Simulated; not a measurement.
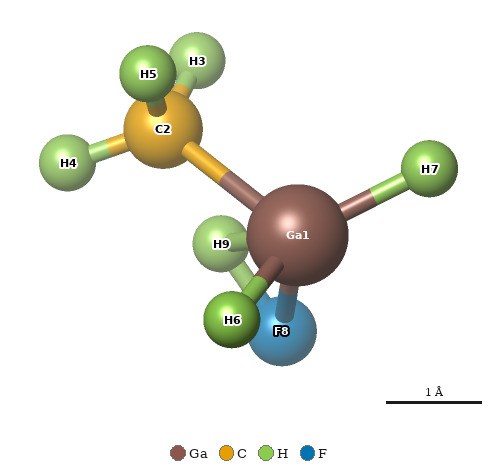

*The starting structure (ball-and-stick view, seen at a tilt; atoms are numbered from 1 in the order of the input). Sticks mark near contacts.*

Bond lengths as drawn: C–Ga 2.13 Å, C–H 1.10 to 1.11 Å, F–Ga 2.07 Å, F–H 1.13 Å and Ga–H 1.56 to 1.87 Å.

## Molecular dynamics, with input and output: CH6FGa (part 1 of 5)

CH6FGa, computed with RKS PBE0-D4/def2-SVPD.

It belongs to a series of runs on one base structure; here: dynamics from the highest image of the converged band. Figures and captions count atoms from 1; the log counts them from 0 in places.

### What the program printed
```
Engine: dft, aarch64-unknown-linux-gnu
Functional definition: PBE0
  parameter a = 0.25
  parameter kappa = 0.804
  parameter beta = 0.06672455060314922
  exchange = (1 - a)*pbe_x(kappa = kappa, mu = beta*pi^2/3) + a*exact_x
  correlation = pbe_c(beta = beta)
1350 factors; integrals over basis functions are off by at most 3.6e-4 eV
mean field evaluation 1: about -56203.9814 eV, gradient 5.0e1 eV
mean field evaluation 2: about -56200.9175 eV, gradient 6.5e1 eV
mean field evaluation 4: about -56208.8084 eV, gradient 3.0e0 eV
mean field evaluation 8: about -56208.8336 eV, gradient 1.4e-1 eV
mean field -56208.83362994 eV, -2065.6365361844 hartree, gradient 2.6e-5 eV, S^2 0.000000; 0 other end points of the search recorded, 0 dependent functions left out
the calculation of the forces begins
reference -56208.83366431 eV, -2065.6365374474 hartree; 26, 26 occupied and 103, 103 virtual orbitals, 1350 factors
md step     0: t =     0.00 fs  T =   300.0 K  F+E_penalty+E_count = -56208.94505391 eV  E_kin = 0.271446 eV  conserved = -56208.67360791 eV  (25 SCF iters)
these checks for a lower state are left out or cut short: starts, cluster_reference, orbital_swaps, neighbouring_geometries, increment
1350 factors; integrals over basis functions are off by at most 3.7e-4 eV
mean field evaluation 16: about -56208.8113 eV, gradient 2.2e0 eV
mean field -56208.82292327 eV, -2065.6361427216 hartree, gradient 5.1e-5 eV, S^2 0.000000; 0 other end points of the search recorded, 0 dependent functions left out
the calculation of the forces begins
reference -56208.82295759 eV, -2065.6361439830 hartree; 26, 26 occupied and 103, 103 virtual orbitals, 1350 factors
md step     1: t =     0.50 fs  T =   288.3 K  F+E_penalty+E_count = -56208.93428554 eV  E_kin = 0.260871 eV  conserved = -56208.67341437 eV  (25 SCF iters)
[... from here on the SCF iterations and repeated set-up lines of each step are left out, up to the last step ...]
md step     2: t =     1.00 fs  T =   257.0 K  F+E_penalty+E_count = -56208.90536156 eV  E_kin = 0.232540 eV  conserved = -56208.67282162 eV  (25 SCF iters)
md step     3: t =     1.50 fs  T =   216.2 K  F+E_penalty+E_count = -56208.86766590 eV  E_kin = 0.195648 eV  conserved = -56208.67201785 eV  (25 SCF iters)
md step     4: t =     2.00 fs  T =   179.5 K  F+E_penalty+E_count = -56208.83375994 eV  E_kin = 0.162447 eV  conserved = -56208.67131288 eV  (26 SCF iters)
md step     5: t =     2.50 fs  T =   158.7 K  F+E_penalty+E_count = -56208.81458474 eV  E_kin = 0.143580 eV  conserved = -56208.67100516 eV  (25 SCF iters)
md step     6: t =     3.00 fs  T =   158.9 K  F+E_penalty+E_count = -56208.81494994 eV  E_kin = 0.143749 eV  conserved = -56208.67120134 eV  (26 SCF iters)
md step     7: t =     3.50 fs  T =   177.0 K  F+E_penalty+E_count = -56208.83190901 eV  E_kin = 0.160154 eV  conserved = -56208.67175456 eV  (25 SCF iters)
md step     8: t =     4.00 fs  T =   203.9 K  F+E_penalty+E_count = -56208.85689446 eV  E_kin = 0.184507 eV  conserved = -56208.67238725 eV  (25 SCF iters)
md step     9: t =     4.50 fs  T =   228.8 K  F+E_penalty+E_count = -56208.87988250 eV  E_kin = 0.207012 eV  conserved = -56208.67287096 eV  (25 SCF iters)
md step    10: t =     5.00 fs  T =   243.0 K  F+E_penalty+E_count = -56208.89297928 eV  E_kin = 0.219870 eV  conserved = -56208.67310915 eV  (25 SCF iters)
md step    11: t =     5.50 fs  T =   242.0 K  F+E_penalty+E_count = -56208.89211516 eV  E_kin = 0.219011 eV  conserved = -56208.67310373 eV  (25 SCF iters)
md step    12: t =     6.00 fs  T =   225.8 K  F+E_penalty+E_count = -56208.87720616 eV  E_kin = 0.204320 eV  conserved = -56208.67288643 eV  (25 SCF iters)
md step    13: t =     6.50 fs  T =   198.1 K  F+E_penalty+E_count = -56208.85172158 eV  E_kin = 0.179233 eV  conserved = -56208.67248828 eV  (26 SCF iters)
md step    14: t =     7.00 fs  T =   165.9 K  F+E_penalty+E_count = -56208.82211035 eV  E_kin = 0.150147 eV  conserved = -56208.67196383 eV  (25 SCF iters)
md step    15: t =     7.50 fs  T =   138.5 K  F+E_penalty+E_count = -56208.79678554 eV  E_kin = 0.125353 eV  conserved = -56208.67143250 eV  (25 SCF iters)
md step    16: t =     8.00 fs  T =   124.9 K  F+E_penalty+E_count = -56208.78412709 eV  E_kin = 0.113045 eV  conserved = -56208.67108250 eV  (25 SCF iters)
md step    17: t =     8.50 fs  T =   130.9 K  F+E_penalty+E_count = -56208.78956151 eV  E_kin = 0.118471 eV  conserved = -56208.67109100 eV  (25 SCF iters)
md step    18: t =     9.00 fs  T =   156.3 K  F+E_penalty+E_count = -56208.81290612 eV  E_kin = 0.141396 eV  conserved = -56208.67151015 eV  (25 SCF iters)
md step    19: t =     9.50 fs  T =   193.9 K  F+E_penalty+E_count = -56208.84764961 eV  E_kin = 0.175439 eV  conserved = -56208.67221086 eV  (26 SCF iters)
md step    20: t =    10.00 fs  T =   232.1 K  F+E_penalty+E_count = -56208.88295368 eV  E_kin = 0.210011 eV  conserved = -56208.67294255 eV  (25 SCF iters)
md step    21: t =    10.50 fs  T =   258.7 K  F+E_penalty+E_count = -56208.90751870 eV  E_kin = 0.234070 eV  conserved = -56208.67344907 eV  (25 SCF iters)
md step    22: t =    11.00 fs  T =   265.3 K  F+E_penalty+E_count = -56208.91358642 eV  E_kin = 0.240030 eV  conserved = -56208.67355653 eV  (25 SCF iters)
md step    23: t =    11.50 fs  T =   250.3 K  F+E_penalty+E_count = -56208.89968079 eV  E_kin = 0.226466 eV  conserved = -56208.67321466 eV  (25 SCF iters)
md step    24: t =    12.00 fs  T =   219.8 K  F+E_penalty+E_count = -56208.87135644 eV  E_kin = 0.198835 eV  conserved = -56208.67252098 eV  (25 SCF iters)
md step    25: t =    12.50 fs  T =   185.5 K  F+E_penalty+E_count = -56208.83957753 eV  E_kin = 0.167854 eV  conserved = -56208.67172323 eV  (25 SCF iters)
md step    26: t =    13.00 fs  T =   161.0 K  F+E_penalty+E_count = -56208.81681438 eV  E_kin = 0.145671 eV  conserved = -56208.67114333 eV  (25 SCF iters)
md step    27: t =    13.50 fs  T =   155.9 K  F+E_penalty+E_count = -56208.81211062 eV  E_kin = 0.141095 eV  conserved = -56208.67101573 eV  (25 SCF iters)
md step    28: t =    14.00 fs  T =   172.6 K  F+E_penalty+E_count = -56208.82752606 eV  E_kin = 0.156175 eV  conserved = -56208.67135124 eV  (25 SCF iters)
md step    29: t =    14.50 fs  T =   205.5 K  F+E_penalty+E_count = -56208.85790901 eV  E_kin = 0.185952 eV  conserved = -56208.67195682 eV  (25 SCF iters)
md step    30: t =    15.00 fs  T =   244.4 K  F+E_penalty+E_count = -56208.89375308 eV  E_kin = 0.221172 eV  conserved = -56208.67258062 eV  (25 SCF iters)
md step    31: t =    15.50 fs  T =   278.5 K  F+E_penalty+E_count = -56208.92505781 eV  E_kin = 0.252015 eV  conserved = -56208.67304270 eV  (25 SCF iters)
md step    32: t =    16.00 fs  T =   299.5 K  F+E_penalty+E_count = -56208.94424554 eV  E_kin = 0.270981 eV  conserved = -56208.67326415 eV  (25 SCF iters)
md step    33: t =    16.50 fs  T =   303.2 K  F+E_penalty+E_count = -56208.94758258 eV  E_kin = 0.274355 eV  conserved = -56208.67322747 eV  (25 SCF iters)
md step    34: t =    17.00 fs  T =   290.3 K  F+E_penalty+E_count = -56208.93557782 eV  E_kin = 0.262638 eV  conserved = -56208.67293985 eV  (25 SCF iters)
md step    35: t =    17.50 fs  T =   265.7 K  F+E_penalty+E_count = -56208.91286321 eV  E_kin = 0.240427 eV  conserved = -56208.67243594 eV  (25 SCF iters)
md step    36: t =    18.00 fs  T =   238.4 K  F+E_penalty+E_count = -56208.88752254 eV  E_kin = 0.215709 eV  conserved = -56208.67181380 eV  (25 SCF iters)
md step    37: t =    18.50 fs  T =   219.0 K  F+E_penalty+E_count = -56208.86940588 eV  E_kin = 0.198149 eV  conserved = -56208.67125678 eV  (25 SCF iters)
md step    38: t =    19.00 fs  T =   216.9 K  F+E_penalty+E_count = -56208.86720969 eV  E_kin = 0.196223 eV  conserved = -56208.67098694 eV  (25 SCF iters)
md step    39: t =    19.50 fs  T =   236.4 K  F+E_penalty+E_count = -56208.88508446 eV  E_kin = 0.213934 eV  conserved = -56208.67115088 eV  (25 SCF iters)
md step    40: t =    20.00 fs  T =   274.9 K  F+E_penalty+E_count = -56208.92045982 eV  E_kin = 0.248739 eV  conserved = -56208.67172042 eV  (26 SCF iters)
md step    41: t =    20.50 fs  T =   322.7 K  F+E_penalty+E_count = -56208.96451121 eV  E_kin = 0.292012 eV  conserved = -56208.67249947 eV  (25 SCF iters)
md step    42: t =    21.00 fs  T =   366.9 K  F+E_penalty+E_count = -56209.00517024 eV  E_kin = 0.331944 eV  conserved = -56208.67322609 eV  (25 SCF iters)
md step    43: t =    21.50 fs  T =   395.1 K  F+E_penalty+E_count = -56209.03120710 eV  E_kin = 0.357535 eV  conserved = -56208.67367231 eV  (25 SCF iters)
md step    44: t =    22.00 fs  T =   400.3 K  F+E_penalty+E_count = -56209.03585090 eV  E_kin = 0.362160 eV  conserved = -56208.67369086 eV  (25 SCF iters)
md step    45: t =    22.50 fs  T =   382.3 K  F+E_penalty+E_count = -56209.01913237 eV  E_kin = 0.345895 eV  conserved = -56208.67323720 eV  (25 SCF iters)
md step    46: t =    23.00 fs  T =   349.3 K  F+E_penalty+E_count = -56208.98848553 eV  E_kin = 0.316070 eV  conserved = -56208.67241571 eV  (25 SCF iters)
md step    47: t =    23.50 fs  T =   315.5 K  F+E_penalty+E_count = -56208.95693985 eV  E_kin = 0.285426 eV  conserved = -56208.67151400 eV  (25 SCF iters)
md step    48: t =    24.00 fs  T =   295.8 K  F+E_penalty+E_count = -56208.93856268 eV  E_kin = 0.267638 eV  conserved = -56208.67092422 eV  (25 SCF iters)
md step    49: t =    24.50 fs  T =   300.1 K  F+E_penalty+E_count = -56208.94248234 eV  E_kin = 0.271554 eV  conserved = -56208.67092825 eV  (25 SCF iters)
md step    50: t =    25.00 fs  T =   328.4 K  F+E_penalty+E_count = -56208.96867704 eV  E_kin = 0.297174 eV  conserved = -56208.67150287 eV  (25 SCF iters)
md step    51: t =    25.50 fs  T =   371.3 K  F+E_penalty+E_count = -56209.00830497 eV  E_kin = 0.335963 eV  conserved = -56208.67234240 eV  (25 SCF iters)
md step    52: t =    26.00 fs  T =   414.6 K  F+E_penalty+E_count = -56209.04825002 eV  E_kin = 0.375171 eV  conserved = -56208.67307891 eV  (25 SCF iters)
md step    53: t =    26.50 fs  T =   445.7 K  F+E_penalty+E_count = -56209.07673379 eV  E_kin = 0.403248 eV  conserved = -56208.67348570 eV  (25 SCF iters)
md step    54: t =    27.00 fs  T =   456.9 K  F+E_penalty+E_count = -56209.08697525 eV  E_kin = 0.413456 eV  conserved = -56208.67351894 eV  (25 SCF iters, 3 dispersion substeps)
md step    55: t =    27.50 fs  T =   447.5 K  F+E_penalty+E_count = -56209.07811772 eV  E_kin = 0.404877 eV  conserved = -56208.67324060 eV  (25 SCF iters, 3 dispersion substeps)
md step    56: t =    28.00 fs  T =   421.8 K  F+E_penalty+E_count = -56209.05441143 eV  E_kin = 0.381670 eV  conserved = -56208.67274099 eV  (25 SCF iters, 3 dispersion substeps)
md step    57: t =    28.50 fs  T =   388.6 K  F+E_penalty+E_count = -56209.02377151 eV  E_kin = 0.351648 eV  conserved = -56208.67212339 eV  (25 SCF iters, 3 dispersion substeps)
md step    58: t =    29.00 fs  T =   358.6 K  F+E_penalty+E_count = -56208.99600534 eV  E_kin = 0.324473 eV  conserved = -56208.67153227 eV  (25 SCF iters, 3 dispersion substeps)
md step    59: t =    29.50 fs  T =   341.8 K  F+E_penalty+E_count = -56208.98041059 eV  E_kin = 0.309253 eV  conserved = -56208.67115728 eV  (25 SCF iters, 3 dispersion substeps)
md step    60: t =    30.00 fs  T =   344.4 K  F+E_penalty+E_count = -56208.98280605 eV  E_kin = 0.311645 eV  conserved = -56208.67116114 eV  (25 SCF iters, 3 dispersion substeps)
md step    61: t =    30.50 fs  T =   366.4 K  F+E_penalty+E_count = -56209.00310181 eV  E_kin = 0.331535 eV  conserved = -56208.67156672 eV  (25 SCF iters, 3 dispersion substeps)
md step    62: t =    31.00 fs  T =   401.0 K  F+E_penalty+E_count = -56209.03502968 eV  E_kin = 0.362820 eV  conserved = -56208.67220937 eV  (25 SCF iters, 3 dispersion substeps)
md step    63: t =    31.50 fs  T =   437.5 K  F+E_penalty+E_count = -56209.06866554 eV  E_kin = 0.395844 eV  conserved = -56208.67282188 eV  (25 SCF iters, 3 dispersion substeps)
md step    64: t =    32.00 fs  T =   465.6 K  F+E_penalty+E_count = -56209.09448045 eV  E_kin = 0.421288 eV  conserved = -56208.67319204 eV  (25 SCF iters, 3 dispersion substeps)
md step    65: t =    32.50 fs  T =   478.9 K  F+E_penalty+E_count = -56209.10660978 eV  E_kin = 0.433345 eV  conserved = -56208.67326526 eV  (25 SCF iters, 3 dispersion substeps)
md step    66: t =    33.00 fs  T =   476.0 K  F+E_penalty+E_count = -56209.10380369 eV  E_kin = 0.430685 eV  conserved = -56208.67311842 eV  (25 SCF iters, 3 dispersion substeps)
md step    67: t =    33.50 fs  T =   459.3 K  F+E_penalty+E_count = -56209.08840230 eV  E_kin = 0.415561 eV  conserved = -56208.67284164 eV  (25 SCF iters, 3 dispersion substeps)
md step    68: t =    34.00 fs  T =   433.8 K  F+E_penalty+E_count = -56209.06499488 eV  E_kin = 0.392534 eV  conserved = -56208.67246051 eV  (25 SCF iters, 3 dispersion substeps)
md step    69: t =    34.50 fs  T =   406.6 K  F+E_penalty+E_count = -56209.03986104 eV  E_kin = 0.367869 eV  conserved = -56208.67199167 eV  (25 SCF iters, 3 dispersion substeps)
md step    70: t =    35.00 fs  T =   385.6 K  F+E_penalty+E_count = -56209.02047405 eV  E_kin = 0.348924 eV  conserved = -56208.67154973 eV  (25 SCF iters, 3 dispersion substeps)
md step    71: t =    35.50 fs  T =   378.3 K  F+E_penalty+E_count = -56209.01365601 eV  E_kin = 0.342317 eV  conserved = -56208.67133906 eV  (25 SCF iters, 3 dispersion substeps)
md step    72: t =    36.00 fs  T =   388.0 K  F+E_penalty+E_count = -56209.02256804 eV  E_kin = 0.351067 eV  conserved = -56208.67150143 eV  (25 SCF iters, 3 dispersion substeps)
md step    73: t =    36.50 fs  T =   411.9 K  F+E_penalty+E_count = -56209.04465567 eV  E_kin = 0.372666 eV  conserved = -56208.67198998 eV  (25 SCF iters, 3 dispersion substeps)
md step    74: t =    37.00 fs  T =   441.8 K  F+E_penalty+E_count = -56209.07233578 eV  E_kin = 0.399733 eV  conserved = -56208.67260307 eV  (25 SCF iters, 3 dispersion substeps)
md step    75: t =    37.50 fs  T =   467.4 K  F+E_penalty+E_count = -56209.09601052 eV  E_kin = 0.422894 eV  conserved = -56208.67311677 eV  (25 SCF iters, 3 dispersion substeps)
md step    76: t =    38.00 fs  T =   479.8 K  F+E_penalty+E_count = -56209.10753413 eV  E_kin = 0.434155 eV  conserved = -56208.67337885 eV  (25 SCF iters, 3 dispersion substeps)
md step    77: t =    38.50 fs  T =   474.5 K  F+E_penalty+E_count = -56209.10270011 eV  E_kin = 0.429380 eV  conserved = -56208.67331967 eV  (25 SCF iters, 3 dispersion substeps)
md step    78: t =    39.00 fs  T =   452.6 K  F+E_penalty+E_count = -56209.08243828 eV  E_kin = 0.409500 eV  conserved = -56208.67293784 eV  (25 SCF iters, 3 dispersion substeps)
md step    79: t =    39.50 fs  T =   420.5 K  F+E_penalty+E_count = -56209.05281504 eV  E_kin = 0.380498 eV  conserved = -56208.67231679 eV  (25 SCF iters, 3 dispersion substeps)
md step    80: t =    40.00 fs  T =   389.0 K  F+E_penalty+E_count = -56209.02363725 eV  E_kin = 0.351995 eV  conserved = -56208.67164232 eV  (25 SCF iters, 3 dispersion substeps)
md step    81: t =    40.50 fs  T =   369.5 K  F+E_penalty+E_count = -56209.00548279 eV  E_kin = 0.334318 eV  conserved = -56208.67116476 eV  (26 SCF iters, 3 dispersion substeps)
md step    82: t =    41.00 fs  T =   369.9 K  F+E_penalty+E_count = -56209.00580293 eV  E_kin = 0.334712 eV  conserved = -56208.67109130 eV  (25 SCF iters, 3 dispersion substeps)
md step    83: t =    41.50 fs  T =   391.5 K  F+E_penalty+E_count = -56209.02573854 eV  E_kin = 0.354267 eV  conserved = -56208.67147129 eV  (25 SCF iters, 3 dispersion substeps)
md step    84: t =    42.00 fs  T =   427.9 K  F+E_penalty+E_count = -56209.05934628 eV  E_kin = 0.387182 eV  conserved = -56208.67216441 eV  (25 SCF iters, 3 dispersion substeps)
md step    85: t =    42.50 fs  T =   467.3 K  F+E_penalty+E_count = -56209.09574576 eV  E_kin = 0.422836 eV  conserved = -56208.67290953 eV  (25 SCF iters, 3 dispersion substeps)
md step    86: t =    43.00 fs  T =   497.0 K  F+E_penalty+E_count = -56209.12316615 eV  E_kin = 0.449717 eV  conserved = -56208.67344880 eV  (25 SCF iters, 3 dispersion substeps)
md step    87: t =    43.50 fs  T =   507.7 K  F+E_penalty+E_count = -56209.13302899 eV  E_kin = 0.459406 eV  conserved = -56208.67362289 eV  (25 SCF iters, 3 dispersion substeps)
md step    88: t =    44.00 fs  T =   496.4 K  F+E_penalty+E_count = -56209.12256243 eV  E_kin = 0.449169 eV  conserved = -56208.67339342 eV  (25 SCF iters, 3 dispersion substeps)
md step    89: t =    44.50 fs  T =   467.1 K  F+E_penalty+E_count = -56209.09549296 eV  E_kin = 0.422674 eV  conserved = -56208.67281905 eV  (25 SCF iters, 3 dispersion substeps)
md step    90: t =    45.00 fs  T =   429.9 K  F+E_penalty+E_count = -56209.06106469 eV  E_kin = 0.389017 eV  conserved = -56208.67204772 eV  (25 SCF iters, 3 dispersion substeps)
md step    91: t =    45.50 fs  T =   398.1 K  F+E_penalty+E_count = -56209.03154432 eV  E_kin = 0.360220 eV  conserved = -56208.67132416 eV  (25 SCF iters, 3 dispersion substeps)
md step    92: t =    46.00 fs  T =   383.9 K  F+E_penalty+E_count = -56209.01826289 eV  E_kin = 0.347318 eV  conserved = -56208.67094511 eV  (25 SCF iters, 3 dispersion substeps)
md step    93: t =    46.50 fs  T =   393.4 K  F+E_penalty+E_count = -56209.02703857 eV  E_kin = 0.355921 eV  conserved = -56208.67111788 eV  (25 SCF iters, 3 dispersion substeps)
md step    94: t =    47.00 fs  T =   423.6 K  F+E_penalty+E_count = -56209.05511853 eV  E_kin = 0.383313 eV  conserved = -56208.67180541 eV  (25 SCF iters, 3 dispersion substeps)
md step    95: t =    47.50 fs  T =   463.2 K  F+E_penalty+E_count = -56209.09183597 eV  E_kin = 0.419124 eV  conserved = -56208.67271150 eV  (25 SCF iters, 3 dispersion substeps)
md step    96: t =    48.00 fs  T =   497.0 K  F+E_penalty+E_count = -56209.12313750 eV  E_kin = 0.449696 eV  conserved = -56208.67344127 eV  (25 SCF iters, 3 dispersion substeps)
md step    97: t =    48.50 fs  T =   512.7 K  F+E_penalty+E_count = -56209.13762434 eV  E_kin = 0.463916 eV  conserved = -56208.67370785 eV  (25 SCF iters, 3 dispersion substeps)
md step    98: t =    49.00 fs  T =   505.7 K  F+E_penalty+E_count = -56209.13099497 eV  E_kin = 0.457542 eV  conserved = -56208.67345342 eV  (25 SCF iters, 3 dispersion substeps)
md step    99: t =    49.50 fs  T =   479.8 K  F+E_penalty+E_count = -56209.10700364 eV  E_kin = 0.434163 eV  conserved = -56208.67284019 eV  (25 SCF iters, 3 dispersion substeps)
md step   100: t =    50.00 fs  T =   445.3 K  F+E_penalty+E_count = -56209.07502431 eV  E_kin = 0.402885 eV  conserved = -56208.67213950 eV  (25 SCF iters, 3 dispersion substeps)
md step   101: t =    50.50 fs  T =   413.6 K  F+E_penalty+E_count = -56209.04587151 eV  E_kin = 0.374272 eV  conserved = -56208.67159935 eV  (25 SCF iters, 3 dispersion substeps)
md step   102: t =    51.00 fs  T =   394.1 K  F+E_penalty+E_count = -56209.02792927 eV  E_kin = 0.356568 eV  conserved = -56208.67136087 eV  (26 SCF iters, 3 dispersion substeps)
md step   103: t =    51.50 fs  T =   390.7 K  F+E_penalty+E_count = -56209.02491414 eV  E_kin = 0.353473 eV  conserved = -56208.67144109 eV  (25 SCF iters, 3 dispersion substeps)
md step   104: t =    52.00 fs  T =   402.1 K  F+E_penalty+E_count = -56209.03559190 eV  E_kin = 0.363841 eV  conserved = -56208.67175091 eV  (25 SCF iters, 3 dispersion substeps)
md step   105: t =    52.50 fs  T =   423.3 K  F+E_penalty+E_count = -56209.05513439 eV  E_kin = 0.382988 eV  conserved = -56208.67214652 eV  (25 SCF iters, 3 dispersion substeps)
md step   106: t =    53.00 fs  T =   447.4 K  F+E_penalty+E_count = -56209.07730747 eV  E_kin = 0.404804 eV  conserved = -56208.67250309 eV  (25 SCF iters, 3 dispersion substeps)
md step   107: t =    53.50 fs  T =   468.2 K  F+E_penalty+E_count = -56209.09639387 eV  E_kin = 0.423628 eV  conserved = -56208.67276549 eV  (25 SCF iters, 3 dispersion substeps)
md step   108: t =    54.00 fs  T =   481.0 K  F+E_penalty+E_count = -56209.10812752 eV  E_kin = 0.435193 eV  conserved = -56208.67293492 eV  (25 SCF iters, 3 dispersion substeps)
md step   109: t =    54.50 fs  T =   482.7 K  F+E_penalty+E_count = -56209.10981404 eV  E_kin = 0.436801 eV  conserved = -56208.67301272 eV  (24 SCF iters, 3 dispersion substeps)
md step   110: t =    55.00 fs  T =   472.4 K  F+E_penalty+E_count = -56209.10042024 eV  E_kin = 0.427463 eV  conserved = -56208.67295679 eV  (25 SCF iters, 3 dispersion substeps)
md step   111: t =    55.50 fs  T =   451.5 K  F+E_penalty+E_count = -56209.08123009 eV  E_kin = 0.408535 eV  conserved = -56208.67269542 eV  (25 SCF iters, 3 dispersion substeps)
md step   112: t =    56.00 fs  T =   425.1 K  F+E_penalty+E_count = -56209.05682341 eV  E_kin = 0.384618 eV  conserved = -56208.67220588 eV  (25 SCF iters, 3 dispersion substeps)
md step   113: t =    56.50 fs  T =   401.9 K  F+E_penalty+E_count = -56209.03522496 eV  E_kin = 0.363621 eV  conserved = -56208.67160444 eV  (25 SCF iters, 3 dispersion substeps)
```

Cost: the PBE0-D4/def2-SVPD dynamics run behind this (9 atoms in its input) took 6 min (wall time) on 4 threads of Arm Neoverse V1, with a peak memory of 0.32 GiB. Launch command: `dft run input.yaml --threads 4 --pin off --max-ram 5120MiB --backend cpu --events-out ev --progress --plain --runs-dir out`. The host was shared with other jobs. The program was a development build.
